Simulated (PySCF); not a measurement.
**Geometry relaxation, with input and output: C₃H₇GeN₃O**

- system: C₃H₇GeN₃O, SMILES COc1ncn[n]1[GeH3]
- method: B3LYP-D3(BJ)/def2-SVP geometry optimisation from the GFN2-xTB point and Hessian, gas phase (PySCF 2.14.0)

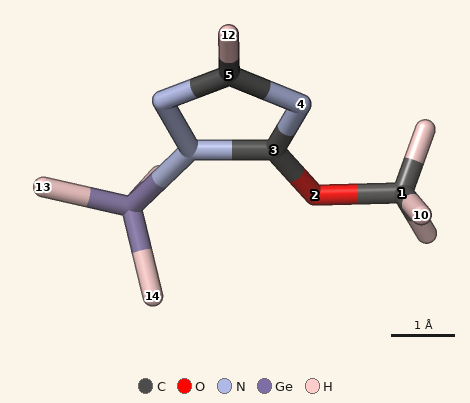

Figure 1. The input geometry (stick view, seen at a tilt; atoms are numbered from 1 in the order of the input). Sticks mark near contacts. Bond lengths as drawn: C–H 1.07 to 1.09 Å, C–N 1.30 to 1.36 Å, C–O 1.33 to 1.42 Å, Ge–H 1.49 Å, Ge–N 1.83 Å and N–N 1.36 Å.

Input
```
{"job": {"xc": "B3LYP", "basis": "def2-SVP", "kind": "refine"}, "charge": 0, "multiplicity": 1}
C      2.393107    -0.438637    -0.053358
O      0.998714    -0.693627    -0.097806
C      0.228293     0.377999     0.063335
N      0.541618     1.631664     0.265288
C     -0.679381     2.217850     0.346570
N     -1.685096     1.399951     0.206805
N     -1.102372     0.189185     0.020095
Ge    -1.905882    -1.429998    -0.244658
H      2.681194     0.239723    -0.859306
H      2.667060     0.011929     0.902865
H      2.881137    -1.403050    -0.174810
H     -0.798426     3.268806     0.512463
H     -3.359717    -1.128435    -0.218902
H     -1.450387    -2.308280     0.872526
H     -1.414276    -1.927091    -1.563017
```

The first line tells a small driver script what to run in PySCF; the rest is the geometry in Å.

Launched with:
```bash
OMP_NUM_THREADS=1 python <driver script> task.json out
```

The program's output
```
step      E/eV     max force
  0    -66246.88449   1.4418
  1    -66247.03937   0.5047
  2    -66247.05791   0.1248
  3    -66247.06331   0.1201
  4    -66247.06415   0.0296
  5    -66247.06434   0.0269
  6    -66247.06437   0.0127
```

Trajectory as extended XYZ (Å, eV, eV/Å), 7 frames, from step=0 to step=6
```
15
Properties=species:S:1:pos:R:3:forces:R:3 step=0 energy=-66246.88449
C     2.3931   -0.4386   -0.0534   -0.0310  -0.1110  -0.0140
O     0.9987   -0.6936   -0.0978    0.2300   0.1190   0.0260
C     0.2283    0.3780    0.0633    0.1500  -0.2240  -0.0370
N     0.5416    1.6317    0.2653    0.9670  -0.0860  -0.0060
C    -0.6794    2.2178    0.3466    0.2490  -0.2220  -0.0320
N    -1.6851    1.4000    0.2068   -1.4370   0.1170   0.0060
N    -1.1024    0.1892    0.0201    0.5390   0.8190   0.1330
Ge   -1.9059   -1.4300   -0.2447   -0.3800  -0.3590  -0.0600
H     2.6812    0.2397   -0.8593    0.1270   0.1960  -0.2010
H     2.6671    0.0119    0.9029    0.1220   0.1320   0.2450
H     2.8811   -1.4031   -0.1748    0.1930  -0.2690  -0.0350
H    -0.7984    3.2688    0.5125   -0.1920   0.7080   0.1100
H    -3.3597   -1.1284   -0.2189   -0.8990   0.0780  -0.0010
H    -1.4504   -2.3083    0.8725    0.1720  -0.5540   0.6040
H    -1.4143   -1.9271   -1.5630    0.1910  -0.3430  -0.7390
15
Properties=species:S:1:pos:R:3:forces:R:3 step=1 energy=-66247.03937
C     2.4423   -0.4241   -0.0510    0.0300  -0.0240  -0.0010
O     1.0438   -0.6668   -0.0953    0.0090   0.0320   0.0070
C     0.2490    0.3895    0.0633    0.1170  -0.1310  -0.0220
N     0.5545    1.6489    0.2626    0.3610  -0.0200   0.0030
C    -0.6797    2.2273    0.3424    0.0720   0.0510   0.0080
N    -1.6923    1.4040    0.2049   -0.5030   0.0410   0.0040
N    -1.0870    0.1937    0.0206   -0.0060  -0.0710  -0.0110
Ge   -1.9612   -1.4453   -0.2419    0.0080  -0.0400  -0.0030
H     2.7371    0.2881   -0.8336    0.0430   0.0630  -0.0460
H     2.7360   -0.0178    0.9269    0.0320   0.0410   0.0560
H     2.9190   -1.3955   -0.2192    0.0810  -0.0360  -0.0040
H    -0.8197    3.2902    0.5076   -0.0470   0.1900   0.0290
H    -3.4488   -1.1352   -0.2322   -0.1800   0.0530   0.0030
H    -1.5298   -2.3592    0.9058   -0.0110  -0.0910   0.0960
H    -1.4676   -1.9899   -1.5827   -0.0070  -0.0600  -0.1190
15
Properties=species:S:1:pos:R:3:forces:R:3 step=2 energy=-66247.05791
C     2.4729   -0.4008   -0.0528    0.0810   0.0190  -0.0140
O     1.0767   -0.6685   -0.1039   -0.0190   0.0040  -0.0080
C     0.2637    0.3734    0.0573    0.0630  -0.0600  -0.0130
N     0.5637    1.6360    0.2573    0.0830   0.0010   0.0040
C    -0.6765    2.2104    0.3399    0.0190   0.0070   0.0010
N    -1.6901    1.3822    0.2038   -0.1220   0.0250   0.0080
N    -1.0749    0.1701    0.0168   -0.0210  -0.0190  -0.0020
Ge   -1.9965   -1.4502   -0.2362    0.0110  -0.0390   0.0140
H     2.7541    0.3516   -0.8084   -0.0080  -0.0400   0.0570
H     2.7606   -0.0269    0.9436    0.0040   0.0010  -0.0500
H     2.9716   -1.3575   -0.2605    0.0040   0.0640   0.0210
H    -0.8236    3.2765    0.5062   -0.0100   0.0360   0.0060
H    -3.4784   -1.0801   -0.2554   -0.0320   0.0190   0.0000
H    -1.6241   -2.3711    0.9366   -0.0270  -0.0040   0.0010
H    -1.5035   -2.0371   -1.5662   -0.0250  -0.0160  -0.0240
15
Properties=species:S:1:pos:R:3:forces:R:3 step=3 energy=-66247.06331
C     2.4977   -0.3782   -0.0457   -0.0780  -0.0220   0.0070
O     1.1052   -0.6753   -0.1075   -0.0110   0.0050   0.0030
C     0.2772    0.3551    0.0520    0.0530  -0.0360   0.0000
N     0.5712    1.6190    0.2589    0.0120   0.0040  -0.0050
C    -0.6711    2.1892    0.3439    0.0130  -0.0030   0.0020
N    -1.6825    1.3582    0.2035   -0.0200   0.0240   0.0000
N    -1.0620    0.1470    0.0101   -0.0590  -0.0340  -0.0070
Ge   -2.0277   -1.4513   -0.2446    0.0260   0.0150  -0.0200
H     2.7811    0.3238   -0.8400    0.0220   0.0830  -0.0840
H     2.7569    0.0679    0.9230    0.0190   0.0500   0.0950
H     3.0193   -1.3309   -0.1770    0.0430  -0.0890  -0.0150
H    -0.8221    3.2548    0.5151   -0.0040   0.0080   0.0020
H    -3.4990   -1.0337   -0.2153    0.0090   0.0000   0.0020
H    -1.6506   -2.4017    0.9009   -0.0110  -0.0120   0.0210
H    -1.5979   -2.0361   -1.5993   -0.0140   0.0070   0.0000
15
Properties=species:S:1:pos:R:3:forces:R:3 step=4 energy=-66247.06415
C     2.5054   -0.3661   -0.0398    0.0110  -0.0090  -0.0170
O     1.1162   -0.6835   -0.1077    0.0150   0.0090  -0.0010
C     0.2825    0.3419    0.0493    0.0060   0.0030   0.0010
N     0.5775    1.6068    0.2504    0.0010   0.0070   0.0040
C    -0.6630    2.1794    0.3346    0.0030   0.0000  -0.0010
N    -1.6760    1.3500    0.1985   -0.0170   0.0020  -0.0020
N    -1.0584    0.1356    0.0096   -0.0030  -0.0290  -0.0050
Ge   -2.0402   -1.4533   -0.2427   -0.0090   0.0170  -0.0080
H     2.7762    0.3648   -0.8177   -0.0100  -0.0150   0.0080
H     2.7574    0.0630    0.9420    0.0020  -0.0030   0.0030
H     3.0447   -1.3088   -0.1959   -0.0160   0.0080   0.0040
H    -0.8125    3.2458    0.5019   -0.0030   0.0110   0.0020
H    -3.5057   -1.0151   -0.2021    0.0140  -0.0050   0.0000
H    -1.6752   -2.4118    0.9012    0.0050  -0.0020   0.0040
H    -1.6333   -2.0407   -1.6036    0.0030   0.0070   0.0090
15
Properties=species:S:1:pos:R:3:forces:R:3 step=5 energy=-66247.06434
C     2.5024   -0.3712   -0.0465   -0.0010   0.0030   0.0090
O     1.1118   -0.6804   -0.1014   -0.0060  -0.0050   0.0040
C     0.2804    0.3468    0.0558   -0.0110   0.0060  -0.0010
N     0.5746    1.6116    0.2596   -0.0050  -0.0020  -0.0010
C    -0.6670    2.1832    0.3428   -0.0040   0.0020   0.0000
N    -1.6797    1.3534    0.2034    0.0100  -0.0040   0.0010
N    -1.0605    0.1397    0.0133    0.0140   0.0070   0.0030
Ge   -2.0334   -1.4523   -0.2449   -0.0080  -0.0090   0.0240
H     2.7739    0.3382   -0.8428    0.0060   0.0080  -0.0090
H     2.7630    0.0781    0.9239   -0.0020   0.0010   0.0020
H     3.0332   -1.3211   -0.1827    0.0020  -0.0070  -0.0050
H    -0.8179    3.2496    0.5122    0.0030  -0.0070  -0.0020
H    -3.5009   -1.0216   -0.2238    0.0020   0.0010   0.0000
H    -1.6791   -2.4074    0.9074   -0.0020   0.0150  -0.0180
H    -1.6051   -2.0386   -1.5982    0.0040  -0.0080  -0.0090
15
Properties=species:S:1:pos:R:3:forces:R:3 step=6 energy=-66247.06437
C     2.5029   -0.3715   -0.0435   -0.0040   0.0020  -0.0010
O     1.1122   -0.6801   -0.1017   -0.0040   0.0010  -0.0010
C     0.2807    0.3473    0.0543    0.0000  -0.0040   0.0000
N     0.5741    1.6123    0.2573    0.0060  -0.0030  -0.0010
C    -0.6677    2.1833    0.3392    0.0010   0.0010   0.0000
N    -1.6796    1.3528    0.2001   -0.0020   0.0020   0.0000
N    -1.0598    0.1394    0.0114   -0.0050   0.0030   0.0000
Ge   -2.0343   -1.4521   -0.2441    0.0060   0.0020  -0.0110
H     2.7751    0.3458   -0.8328    0.0010   0.0030  -0.0020
H     2.7630    0.0677    0.9316    0.0020   0.0020   0.0040
H     3.0330   -1.3204   -0.1895    0.0050  -0.0040   0.0000
H    -0.8189    3.2497    0.5074   -0.0010   0.0010   0.0000
H    -3.5011   -1.0212   -0.2132   -0.0040   0.0010   0.0010
H    -1.6698   -2.4066    0.9027    0.0000  -0.0080   0.0090
H    -1.6143   -2.0384   -1.6010   -0.0010   0.0020   0.0020
```

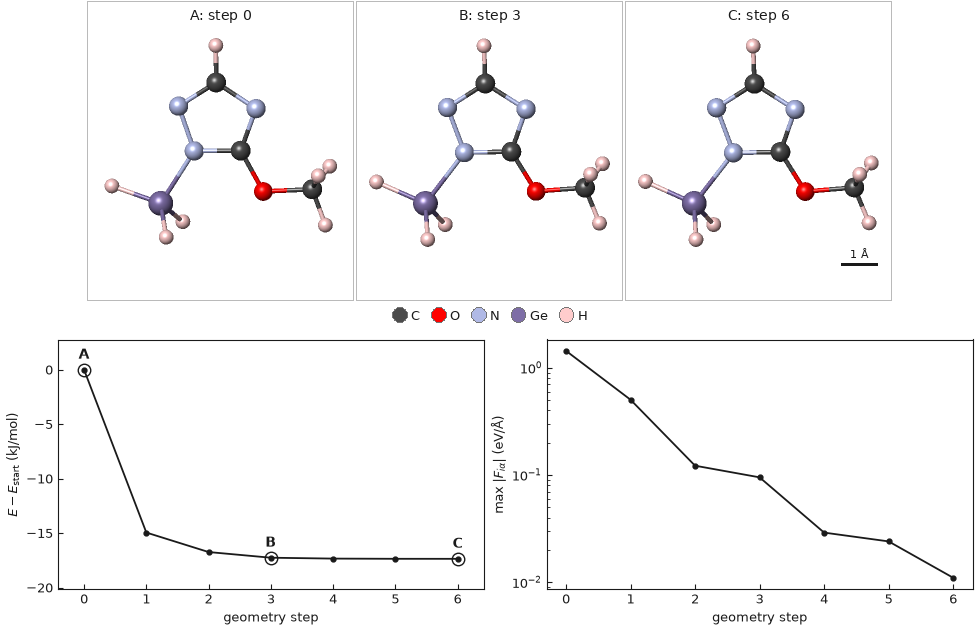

Figure 2. Frames of the relaxation (ball-and-stick view, seen at a tilt) above the curves, on which the letters mark them (steps are counted from 0).

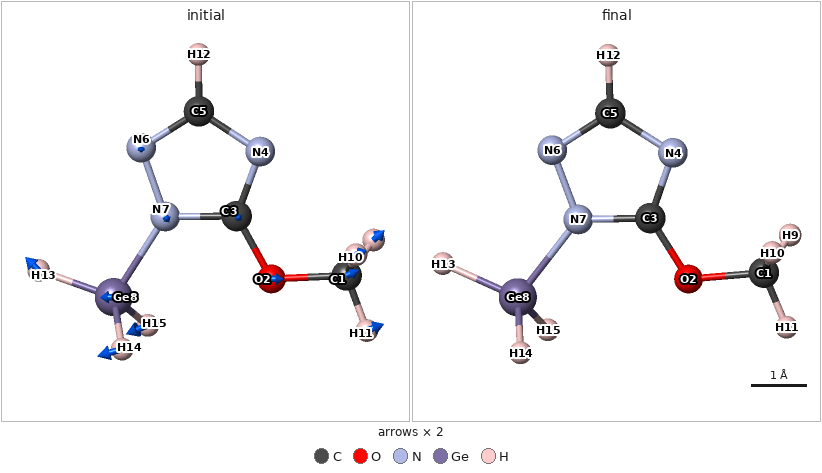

Figure 3. Before (left) and after (right) the relaxation, at one scale (ball-and-stick view, seen at a tilt). The blue arrows give the displacements, magnified 2 times. The largest move after the best rigid fit is that of H14, 0.24 Å. Largest moves by element: H 0.24 Å, Ge 0.13 Å, C 0.13 Å, O 0.11 Å, N 0.07 Å. Among the contacts that change: N7–Ge8 1.827 → 1.884 Å, Ge8–H13 1.485 → 1.529 Å, Ge8–H14 1.492 → 1.536 Å, C5–H12 1.071 → 1.090 Å. Among the angles that change: N6–N7–Ge8 128.5° → 122.1°, C3–N7–Ge8 124.4° → 130.1°, O2–C3–N7 117.2° → 119.7°. Over 6 geometry steps the energy falls by 17.4 kJ/mol. Largest force component: 1.4 eV/Å at the start, 0.011 eV/Å at the end. (Atoms are counted from 1 in the order of the input.)

Summary

- outcome: converged
- total energy: −2434.534732 hartree
- hardware: 1 CPU thread, shared host
- wall time: 3.7 min
- peak memory: 0.74 GiB

Hardware used: one thread of Arm Neoverse N1. The machine was shared with other jobs.
